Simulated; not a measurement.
# States layer by layer in 1T-ZrSe₂ monolayer

The density of states of 1T-ZrSe₂ monolayer, projected onto the atoms of each layer (PBE-D3(BJ), 42 × 42 k-points in the plane). Symbols along the top name the layers, the dashed line is the valence edge. The brightest or darkest 1 % of values share one colour.

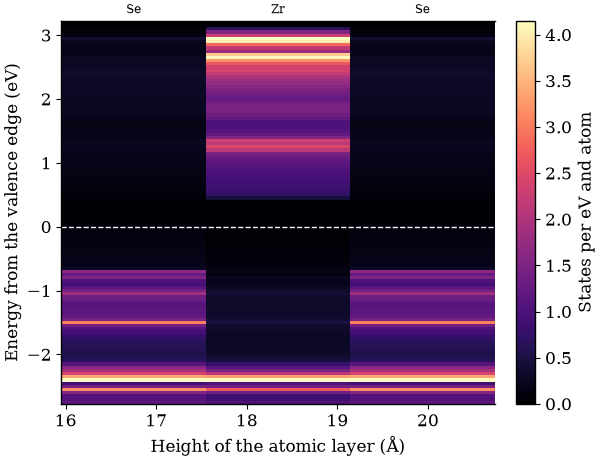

On this mesh of k-points the gap is 0.38 eV, and no layer has states in it. In the top 1 eV of the valence band the Se layers at 16.8 and 19.9 Å have the most states per atom (0.48 per eV), in the lowest 1 eV of the conduction band the Zr layer at 18.3 Å (1.14).

Values given without a source come from calculations.

Run time: 65 s on 4 threads of Arm Neoverse V2, shared host (SCF, bands and DOS, PBE-D3(BJ), ZrSe2, 3 atoms, k-mesh 42×42×1, cutoff 420 eV).
